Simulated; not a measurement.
# CH5Ga: molecular dynamics (part 1 of 4)

- system: CH5Ga
- method: RKS B3LYP-D4/def2-SVP

It belongs to a series of runs on one base structure; here: dynamics from the highest image of the converged band. Figures and captions count atoms from 1; the log counts them from 0 in places.

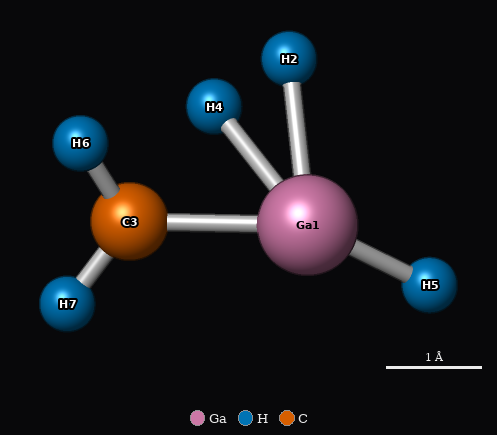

Figure 1. The starting structure (ball-and-stick view, seen on its broad side; atoms are numbered from 1 in the order of the input). Sticks mark near contacts. Bond lengths as drawn: C–Ga 1.88 Å, C–H 1.10 Å and Ga–H 1.56 to 1.83 Å.

### Summary

```tsv
quantity	value
outcome	finished
mean temperature over the second half	2937 K
trajectory	200 steps, 100 fs
ensemble	nve
temperature in the input	300.0 K
time step	0.5 fs
potential energy (last step)	−53488.3900 eV
mean-field energy (last step)	−53488.2492 eV
largest force (length of the vector) (last step)	5.948 eV/Å
hardware	1 thread of Arm Neoverse N1, 54 GiB of memory available, shared host
wall time	12 min
peak memory	0.24 GiB
```

### Remarks

So short a trajectory is not equilibrated.

### The input
```yaml
crystal:
  periodic: [false, false, false]
  atoms:
    - { symbol: Ga, position_ang: [0.460727, 0.011927, 0.962267] }
    - { symbol: H, position_ang: [1.430732, -0.536781, -0.495474] }
    - { symbol: C, position_ang: [-0.777702, 0.443938, -0.391121] }
    - { symbol: H, position_ang: [0.465972, -0.576843, -0.756619] }
    - { symbol: H, position_ang: [0.666766, -0.954119, 2.170576] }
    - { symbol: H, position_ang: [-0.383363, 1.042736, -1.224168] }
    - { symbol: H, position_ang: [-1.863031, 0.569243, -0.265359] }
basis:
  gaussian: { orbitals: def2-SVP }
hamiltonian:
  xc: b3lyp
  dispersion: d4
md:
  timestep: 0.5
  n_steps: 200
  ensemble: nve
  temperature: 300.0
  initial_velocities: maxwell_boltzmann
  seed: 8680
```

Command:
```bash
dft run input.yaml --threads 1 --pin off --max-ram 2048MiB --backend cpu --events-out ev --progress --plain --runs-dir out
```

### Log
```
Engine: dft, aarch64-unknown-linux-gnu
Functional definition: B3LYP
  parameter a0 = 0.2
  parameter ax = 0.72
  parameter ac = 0.81
  exchange = (1 - a0 - ax)*slater_x + ax*b88_x + a0*exact_x
  correlation = (1 - ac)*vwn_rpa_c + ac*lyp_c
784 factors; integrals over basis functions are off by at most 4.1e-4 eV
mean field evaluation 1: about -53476.5549 eV, gradient 6.3e1 eV
mean field evaluation 2: about -53445.7274 eV, gradient 1.0e2 eV
mean field evaluation 4: about -53486.5445 eV, gradient 7.7e0 eV
mean field evaluation 8: about -53486.7919 eV, gradient 2.3e-1 eV
mean field evaluation 16: about -53486.7921 eV, gradient 8.7e-6 eV
mean field -53486.79210495 eV, -1965.6033552071 hartree, gradient 8.7e-6 eV, S^2 0.000000; 0 other end points of the search recorded, 0 dependent functions left out
the calculation of the forces begins
reference -53486.79232350 eV, -1965.6033632388 hartree; 21, 21 occupied and 50, 50 virtual orbitals, 784 factors
md step     0: t =     0.00 fs  T =   300.0 K  F+E_penalty+E_count = -53486.95550999 eV  E_kin = 0.193890 eV  conserved = -53486.76161999 eV  (26 SCF iters)
these checks for a lower state are left out or cut short: starts, cluster_reference, orbital_swaps, neighbouring_geometries, increment
784 factors; integrals over basis functions are off by at most 3.9e-4 eV
mean field -53486.78766095 eV, -1965.6031918930 hartree, gradient 4.9e-5 eV, S^2 0.000000; 0 other end points of the search recorded, 0 dependent functions left out
the calculation of the forces begins
reference -53486.78787936 eV, -1965.6031999195 hartree; 21, 21 occupied and 50, 50 virtual orbitals, 784 factors
md step     1: t =     0.50 fs  T =   293.5 K  F+E_penalty+E_count = -53486.95121268 eV  E_kin = 0.189682 eV  conserved = -53486.76153036 eV  (26 SCF iters, 3 dispersion substeps)
[... from here on the SCF iterations and repeated set-up lines of each step are left out, up to the last step ...]
md step     2: t =     1.00 fs  T =   275.9 K  F+E_penalty+E_count = -53486.93963208 eV  E_kin = 0.178307 eV  conserved = -53486.76132498 eV  (26 SCF iters, 3 dispersion substeps)
md step     3: t =     1.50 fs  T =   252.0 K  F+E_penalty+E_count = -53486.92392789 eV  E_kin = 0.162855 eV  conserved = -53486.76107248 eV  (26 SCF iters, 3 dispersion substeps)
md step     4: t =     2.00 fs  T =   227.7 K  F+E_penalty+E_count = -53486.90802541 eV  E_kin = 0.147178 eV  conserved = -53486.76084711 eV  (26 SCF iters, 3 dispersion substeps)
md step     5: t =     2.50 fs  T =   208.5 K  F+E_penalty+E_count = -53486.89545618 eV  E_kin = 0.134752 eV  conserved = -53486.76070430 eV  (26 SCF iters, 3 dispersion substeps)
md step     6: t =     3.00 fs  T =   197.8 K  F+E_penalty+E_count = -53486.88847980 eV  E_kin = 0.127814 eV  conserved = -53486.76066540 eV  (26 SCF iters, 3 dispersion substeps)
md step     7: t =     3.50 fs  T =   196.5 K  F+E_penalty+E_count = -53486.88773301 eV  E_kin = 0.127018 eV  conserved = -53486.76071550 eV  (26 SCF iters, 3 dispersion substeps)
md step     8: t =     4.00 fs  T =   203.7 K  F+E_penalty+E_count = -53486.89244437 eV  E_kin = 0.131630 eV  conserved = -53486.76081477 eV  (26 SCF iters, 3 dispersion substeps)
md step     9: t =     4.50 fs  T =   216.8 K  F+E_penalty+E_count = -53486.90105284 eV  E_kin = 0.140140 eV  conserved = -53486.76091290 eV  (26 SCF iters, 3 dispersion substeps)
md step    10: t =     5.00 fs  T =   233.7 K  F+E_penalty+E_count = -53486.91199950 eV  E_kin = 0.151037 eV  conserved = -53486.76096270 eV  (25 SCF iters, 3 dispersion substeps)
md step    11: t =     5.50 fs  T =   253.1 K  F+E_penalty+E_count = -53486.92449945 eV  E_kin = 0.163576 eV  conserved = -53486.76092344 eV  (25 SCF iters, 3 dispersion substeps)
md step    12: t =     6.00 fs  T =   276.1 K  F+E_penalty+E_count = -53486.93919969 eV  E_kin = 0.178434 eV  conserved = -53486.76076551 eV  (25 SCF iters, 3 dispersion substeps)
md step    13: t =     6.50 fs  T =   306.6 K  F+E_penalty+E_count = -53486.95863961 eV  E_kin = 0.198161 eV  conserved = -53486.76047876 eV  (25 SCF iters, 3 dispersion substeps)
md step    14: t =     7.00 fs  T =   351.7 K  F+E_penalty+E_count = -53486.98738372 eV  E_kin = 0.227300 eV  conserved = -53486.76008389 eV  (25 SCF iters, 3 dispersion substeps)
md step    15: t =     7.50 fs  T =   420.9 K  F+E_penalty+E_count = -53487.03166159 eV  E_kin = 0.272024 eV  conserved = -53486.75963768 eV  (25 SCF iters, 3 dispersion substeps)
md step    16: t =     8.00 fs  T =   524.8 K  F+E_penalty+E_count = -53487.09843117 eV  E_kin = 0.339205 eV  conserved = -53486.75922650 eV  (25 SCF iters, 3 dispersion substeps)
md step    17: t =     8.50 fs  T =   673.2 K  F+E_penalty+E_count = -53487.19402268 eV  E_kin = 0.435079 eV  conserved = -53486.75894390 eV  (25 SCF iters, 3 dispersion substeps)
md step    18: t =     9.00 fs  T =   873.1 K  F+E_penalty+E_count = -53487.32318586 eV  E_kin = 0.564314 eV  conserved = -53486.75887150 eV  (25 SCF iters, 3 dispersion substeps)
md step    19: t =     9.50 fs  T =  1129.2 K  F+E_penalty+E_count = -53487.48896179 eV  E_kin = 0.729811 eV  conserved = -53486.75915104 eV  (25 SCF iters, 3 dispersion substeps)
md step    20: t =    10.00 fs  T =  1438.6 K  F+E_penalty+E_count = -53487.68978439 eV  E_kin = 0.929735 eV  conserved = -53486.76004948 eV  (25 SCF iters, 3 dispersion substeps)
md step    21: t =    10.50 fs  T =  1783.8 K  F+E_penalty+E_count = -53487.91474596 eV  E_kin = 1.152899 eV  conserved = -53486.76184675 eV  (26 SCF iters, 3 dispersion substeps)
md step    22: t =    11.00 fs  T =  2129.4 K  F+E_penalty+E_count = -53488.14081973 eV  E_kin = 1.376241 eV  conserved = -53486.76457862 eV  (26 SCF iters, 3 dispersion substeps)
md step    23: t =    11.50 fs  T =  2423.0 K  F+E_penalty+E_count = -53488.33347278 eV  E_kin = 1.565957 eV  conserved = -53486.76751534 eV  (26 SCF iters, 3 dispersion substeps)
md step    24: t =    12.00 fs  T =  2613.4 K  F+E_penalty+E_count = -53488.45779184 eV  E_kin = 1.689057 eV  conserved = -53486.76873511 eV  (25 SCF iters, 3 dispersion substeps)
md step    25: t =    12.50 fs  T =  2691.0 K  F+E_penalty+E_count = -53488.50522326 eV  E_kin = 1.739166 eV  conserved = -53486.76605765 eV  (25 SCF iters, 3 dispersion substeps)
md step    26: t =    13.00 fs  T =  2723.0 K  F+E_penalty+E_count = -53488.52028391 eV  E_kin = 1.759858 eV  conserved = -53486.76042628 eV  (25 SCF iters, 3 dispersion substeps)
md step    27: t =    13.50 fs  T =  2823.9 K  F+E_penalty+E_count = -53488.58265890 eV  E_kin = 1.825108 eV  conserved = -53486.75755137 eV  (24 SCF iters, 3 dispersion substeps)
md step    28: t =    14.00 fs  T =  3047.5 K  F+E_penalty+E_count = -53488.73088716 eV  E_kin = 1.969631 eV  conserved = -53486.76125577 eV  (24 SCF iters, 3 dispersion substeps)
md step    29: t =    14.50 fs  T =  3321.8 K  F+E_penalty+E_count = -53488.91439257 eV  E_kin = 2.146877 eV  conserved = -53486.76751573 eV  (25 SCF iters, 3 dispersion substeps)
md step    30: t =    15.00 fs  T =  3518.5 K  F+E_penalty+E_count = -53489.04472314 eV  E_kin = 2.274028 eV  conserved = -53486.77069485 eV  (25 SCF iters, 3 dispersion substeps)
md step    31: t =    15.50 fs  T =  3561.1 K  F+E_penalty+E_count = -53489.07144840 eV  E_kin = 2.301544 eV  conserved = -53486.76990398 eV  (25 SCF iters, 3 dispersion substeps)
md step    32: t =    16.00 fs  T =  3453.9 K  F+E_penalty+E_count = -53488.99944942 eV  E_kin = 2.232259 eV  conserved = -53486.76719071 eV  (24 SCF iters, 3 dispersion substeps)
md step    33: t =    16.50 fs  T =  3248.5 K  F+E_penalty+E_count = -53488.86381337 eV  E_kin = 2.099483 eV  conserved = -53486.76433060 eV  (24 SCF iters, 3 dispersion substeps)
md step    34: t =    17.00 fs  T =  3005.9 K  F+E_penalty+E_count = -53488.70477080 eV  E_kin = 1.942715 eV  conserved = -53486.76205607 eV  (24 SCF iters, 3 dispersion substeps)
md step    35: t =    17.50 fs  T =  2778.0 K  F+E_penalty+E_count = -53488.55588692 eV  E_kin = 1.795390 eV  conserved = -53486.76049718 eV  (24 SCF iters, 3 dispersion substeps)
md step    36: t =    18.00 fs  T =  2600.4 K  F+E_penalty+E_count = -53488.44022453 eV  E_kin = 1.680658 eV  conserved = -53486.75956689 eV  (22 SCF iters, 3 dispersion substeps)
md step    37: t =    18.50 fs  T =  2494.0 K  F+E_penalty+E_count = -53488.37104788 eV  E_kin = 1.611875 eV  conserved = -53486.75917264 eV  (23 SCF iters, 3 dispersion substeps)
md step    38: t =    19.00 fs  T =  2467.5 K  F+E_penalty+E_count = -53488.35395655 eV  E_kin = 1.594732 eV  conserved = -53486.75922461 eV  (24 SCF iters, 3 dispersion substeps)
md step    39: t =    19.50 fs  T =  2519.7 K  F+E_penalty+E_count = -53488.38806843 eV  E_kin = 1.628490 eV  conserved = -53486.75957814 eV  (23 SCF iters, 3 dispersion substeps)
md step    40: t =    20.00 fs  T =  2642.8 K  F+E_penalty+E_count = -53488.46815354 eV  E_kin = 1.708074 eV  conserved = -53486.76008004 eV  (22 SCF iters, 3 dispersion substeps)
md step    41: t =    20.50 fs  T =  2825.4 K  F+E_penalty+E_count = -53488.58665148 eV  E_kin = 1.826077 eV  conserved = -53486.76057447 eV  (23 SCF iters, 3 dispersion substeps)
md step    42: t =    21.00 fs  T =  3055.9 K  F+E_penalty+E_count = -53488.73598462 eV  E_kin = 1.975012 eV  conserved = -53486.76097250 eV  (24 SCF iters, 3 dispersion substeps)
md step    43: t =    21.50 fs  T =  3324.9 K  F+E_penalty+E_count = -53488.91024070 eV  E_kin = 2.148893 eV  conserved = -53486.76134743 eV  (24 SCF iters, 3 dispersion substeps)
md step    44: t =    22.00 fs  T =  3623.9 K  F+E_penalty+E_count = -53489.10405485 eV  E_kin = 2.342109 eV  conserved = -53486.76194578 eV  (23 SCF iters, 3 dispersion substeps)
md step    45: t =    22.50 fs  T =  3939.4 K  F+E_penalty+E_count = -53489.30920027 eV  E_kin = 2.546021 eV  conserved = -53486.76317946 eV  (23 SCF iters, 3 dispersion substeps)
md step    46: t =    23.00 fs  T =  4243.2 K  F+E_penalty+E_count = -53489.50799031 eV  E_kin = 2.742395 eV  conserved = -53486.76559541 eV  (23 SCF iters, 3 dispersion substeps)
md step    47: t =    23.50 fs  T =  4481.4 K  F+E_penalty+E_count = -53489.66585956 eV  E_kin = 2.896315 eV  conserved = -53486.76954409 eV  (23 SCF iters, 3 dispersion substeps)
md step    48: t =    24.00 fs  T =  4571.9 K  F+E_penalty+E_count = -53489.72930640 eV  E_kin = 2.954842 eV  conserved = -53486.77446400 eV  (23 SCF iters, 3 dispersion substeps)
md step    49: t =    24.50 fs  T =  4426.2 K  F+E_penalty+E_count = -53489.63814776 eV  E_kin = 2.860632 eV  conserved = -53486.77751593 eV  (23 SCF iters, 5 dispersion substeps)
md step    50: t =    25.00 fs  T =  4017.8 K  F+E_penalty+E_count = -53489.37017930 eV  E_kin = 2.596735 eV  conserved = -53486.77344418 eV  (23 SCF iters, 5 dispersion substeps)
md step    51: t =    25.50 fs  T =  3483.0 K  F+E_penalty+E_count = -53489.01179793 eV  E_kin = 2.251077 eV  conserved = -53486.76072084 eV  (24 SCF iters, 5 dispersion substeps)
md step    52: t =    26.00 fs  T =  3111.6 K  F+E_penalty+E_count = -53488.76177473 eV  E_kin = 2.011048 eV  conserved = -53486.75072699 eV  (22 SCF iters, 5 dispersion substeps)
md step    53: t =    26.50 fs  T =  3107.7 K  F+E_penalty+E_count = -53488.76460222 eV  E_kin = 2.008523 eV  conserved = -53486.75607944 eV  (22 SCF iters, 5 dispersion substeps)
md step    54: t =    27.00 fs  T =  3367.0 K  F+E_penalty+E_count = -53488.94510303 eV  E_kin = 2.176103 eV  conserved = -53486.76899997 eV  (23 SCF iters, 5 dispersion substeps)
md step    55: t =    27.50 fs  T =  3609.9 K  F+E_penalty+E_count = -53489.10848920 eV  E_kin = 2.333057 eV  conserved = -53486.77543268 eV  (23 SCF iters, 5 dispersion substeps)
md step    56: t =    28.00 fs  T =  3656.5 K  F+E_penalty+E_count = -53489.13696401 eV  E_kin = 2.363186 eV  conserved = -53486.77377768 eV  (23 SCF iters, 5 dispersion substeps)
md step    57: t =    28.50 fs  T =  3499.8 K  F+E_penalty+E_count = -53489.03098321 eV  E_kin = 2.261923 eV  conserved = -53486.76906034 eV  (24 SCF iters, 5 dispersion substeps)
md step    58: t =    29.00 fs  T =  3220.3 K  F+E_penalty+E_count = -53488.84610271 eV  E_kin = 2.081266 eV  conserved = -53486.76483670 eV  (24 SCF iters, 5 dispersion substeps)
md step    59: t =    29.50 fs  T =  2904.1 K  F+E_penalty+E_count = -53488.63907012 eV  E_kin = 1.876923 eV  conserved = -53486.76214733 eV  (24 SCF iters, 5 dispersion substeps)
md step    60: t =    30.00 fs  T =  2610.8 K  F+E_penalty+E_count = -53488.44820216 eV  E_kin = 1.687387 eV  conserved = -53486.76081555 eV  (25 SCF iters, 5 dispersion substeps)
md step    61: t =    30.50 fs  T =  2370.9 K  F+E_penalty+E_count = -53488.29263048 eV  E_kin = 1.532309 eV  conserved = -53486.76032108 eV  (25 SCF iters, 5 dispersion substeps)
md step    62: t =    31.00 fs  T =  2195.1 K  F+E_penalty+E_count = -53488.17886815 eV  E_kin = 1.418669 eV  conserved = -53486.76019868 eV  (25 SCF iters, 5 dispersion substeps)
md step    63: t =    31.50 fs  T =  2086.0 K  F+E_penalty+E_count = -53488.10835862 eV  E_kin = 1.348204 eV  conserved = -53486.76015449 eV  (25 SCF iters, 5 dispersion substeps)
md step    64: t =    32.00 fs  T =  2044.7 K  F+E_penalty+E_count = -53488.08156779 eV  E_kin = 1.321513 eV  conserved = -53486.76005516 eV  (25 SCF iters, 5 dispersion substeps)
md step    65: t =    32.50 fs  T =  2073.2 K  F+E_penalty+E_count = -53488.09985320 eV  E_kin = 1.339916 eV  conserved = -53486.75993698 eV  (25 SCF iters, 3 dispersion substeps)
md step    66: t =    33.00 fs  T =  2173.9 K  F+E_penalty+E_count = -53488.16495476 eV  E_kin = 1.404986 eV  conserved = -53486.75996921 eV  (25 SCF iters, 3 dispersion substeps)
md step    67: t =    33.50 fs  T =  2345.5 K  F+E_penalty+E_count = -53488.27632889 eV  E_kin = 1.515925 eV  conserved = -53486.76040391 eV  (25 SCF iters, 3 dispersion substeps)
md step    68: t =    34.00 fs  T =  2577.6 K  F+E_penalty+E_count = -53488.42739950 eV  E_kin = 1.665899 eV  conserved = -53486.76150007 eV  (25 SCF iters, 3 dispersion substeps)
md step    69: t =    34.50 fs  T =  2844.8 K  F+E_penalty+E_count = -53488.60215121 eV  E_kin = 1.838602 eV  conserved = -53486.76354880 eV  (25 SCF iters, 3 dispersion substeps)
md step    70: t =    35.00 fs  T =  3100.3 K  F+E_penalty+E_count = -53488.77049865 eV  E_kin = 2.003694 eV  conserved = -53486.76680491 eV  (25 SCF iters, 3 dispersion substeps)
md step    71: t =    35.50 fs  T =  3271.7 K  F+E_penalty+E_count = -53488.88559078 eV  E_kin = 2.114507 eV  conserved = -53486.77108388 eV  (24 SCF iters, 3 dispersion substeps)
md step    72: t =    36.00 fs  T =  3272.2 K  F+E_penalty+E_count = -53488.88967054 eV  E_kin = 2.114792 eV  conserved = -53486.77487841 eV  (24 SCF iters, 3 dispersion substeps)
md step    73: t =    36.50 fs  T =  3040.4 K  F+E_penalty+E_count = -53488.73944982 eV  E_kin = 1.965014 eV  conserved = -53486.77443595 eV  (25 SCF iters, 3 dispersion substeps)
md step    74: t =    37.00 fs  T =  2620.3 K  F+E_penalty+E_count = -53488.45965988 eV  E_kin = 1.693499 eV  conserved = -53486.76616118 eV  (25 SCF iters, 3 dispersion substeps)
md step    75: t =    37.50 fs  T =  2210.5 K  F+E_penalty+E_count = -53488.18332231 eV  E_kin = 1.428615 eV  conserved = -53486.75470691 eV  (25 SCF iters, 3 dispersion substeps)
md step    76: t =    38.00 fs  T =  2045.4 K  F+E_penalty+E_count = -53488.07503158 eV  E_kin = 1.321970 eV  conserved = -53486.75306138 eV  (24 SCF iters, 3 dispersion substeps)
md step    77: t =    38.50 fs  T =  2158.7 K  F+E_penalty+E_count = -53488.15828959 eV  E_kin = 1.395152 eV  conserved = -53486.76313760 eV  (25 SCF iters, 3 dispersion substeps)
md step    78: t =    39.00 fs  T =  2349.8 K  F+E_penalty+E_count = -53488.29100239 eV  E_kin = 1.518654 eV  conserved = -53486.77234866 eV  (25 SCF iters, 3 dispersion substeps)
md step    79: t =    39.50 fs  T =  2407.8 K  F+E_penalty+E_count = -53488.32988851 eV  E_kin = 1.556173 eV  conserved = -53486.77371515 eV  (25 SCF iters, 3 dispersion substeps)
md step    80: t =    40.00 fs  T =  2269.1 K  F+E_penalty+E_count = -53488.23660763 eV  E_kin = 1.466519 eV  conserved = -53486.77008913 eV  (25 SCF iters, 3 dispersion substeps)
md step    81: t =    40.50 fs  T =  1987.0 K  F+E_penalty+E_count = -53488.05002476 eV  E_kin = 1.284227 eV  conserved = -53486.76579816 eV  (25 SCF iters, 3 dispersion substeps)
md step    82: t =    41.00 fs  T =  1645.4 K  F+E_penalty+E_count = -53487.82624302 eV  E_kin = 1.063436 eV  conserved = -53486.76280712 eV  (25 SCF iters, 3 dispersion substeps)
md step    83: t =    41.50 fs  T =  1308.7 K  F+E_penalty+E_count = -53487.60707353 eV  E_kin = 0.845835 eV  conserved = -53486.76123889 eV  (25 SCF iters, 3 dispersion substeps)
md step    84: t =    42.00 fs  T =  1012.9 K  F+E_penalty+E_count = -53487.41517699 eV  E_kin = 0.654667 eV  conserved = -53486.76050982 eV  (25 SCF iters, 3 dispersion substeps)
md step    85: t =    42.50 fs  T =   774.9 K  F+E_penalty+E_count = -53487.26084420 eV  E_kin = 0.500820 eV  conserved = -53486.76002414 eV  (25 SCF iters, 3 dispersion substeps)
md step    86: t =    43.00 fs  T =   605.6 K  F+E_penalty+E_count = -53487.15089534 eV  E_kin = 0.391394 eV  conserved = -53486.75950158 eV  (25 SCF iters, 3 dispersion substeps)
md step    87: t =    43.50 fs  T =   516.9 K  F+E_penalty+E_count = -53487.09301555 eV  E_kin = 0.334059 eV  conserved = -53486.75895658 eV  (27 SCF iters, 3 dispersion substeps)
md step    88: t =    44.00 fs  T =   521.0 K  F+E_penalty+E_count = -53487.09530920 eV  E_kin = 0.336753 eV  conserved = -53486.75855630 eV  (27 SCF iters, 3 dispersion substeps)
md step    89: t =    44.50 fs  T =   627.2 K  F+E_penalty+E_count = -53487.16383122 eV  E_kin = 0.405352 eV  conserved = -53486.75847884 eV  (26 SCF iters, 3 dispersion substeps)
md step    90: t =    45.00 fs  T =   837.1 K  F+E_penalty+E_count = -53487.29987526 eV  E_kin = 0.541043 eV  conserved = -53486.75883204 eV  (25 SCF iters, 3 dispersion substeps)
md step    91: t =    45.50 fs  T =  1142.8 K  F+E_penalty+E_count = -53487.49825914 eV  E_kin = 0.738589 eV  conserved = -53486.75967032 eV  (25 SCF iters, 3 dispersion substeps)
md step    92: t =    46.00 fs  T =  1525.1 K  F+E_penalty+E_count = -53487.74676717 eV  E_kin = 0.985655 eV  conserved = -53486.76111177 eV  (25 SCF iters, 3 dispersion substeps)
md step    93: t =    46.50 fs  T =  1950.9 K  F+E_penalty+E_count = -53488.02430016 eV  E_kin = 1.260862 eV  conserved = -53486.76343801 eV  (25 SCF iters, 3 dispersion substeps)
md step    94: t =    47.00 fs  T =  2367.1 K  F+E_penalty+E_count = -53488.29675164 eV  E_kin = 1.529838 eV  conserved = -53486.76691382 eV  (25 SCF iters, 3 dispersion substeps)
md step    95: t =    47.50 fs  T =  2698.1 K  F+E_penalty+E_count = -53488.51507841 eV  E_kin = 1.743792 eV  conserved = -53486.77128635 eV  (25 SCF iters, 3 dispersion substeps)
md step    96: t =    48.00 fs  T =  2858.5 K  F+E_penalty+E_count = -53488.62222091 eV  E_kin = 1.847434 eV  conserved = -53486.77478715 eV  (25 SCF iters, 3 dispersion substeps)
md step    97: t =    48.50 fs  T =  2798.3 K  F+E_penalty+E_count = -53488.58210414 eV  E_kin = 1.808570 eV  conserved = -53486.77353380 eV  (25 SCF iters, 3 dispersion substeps)
```
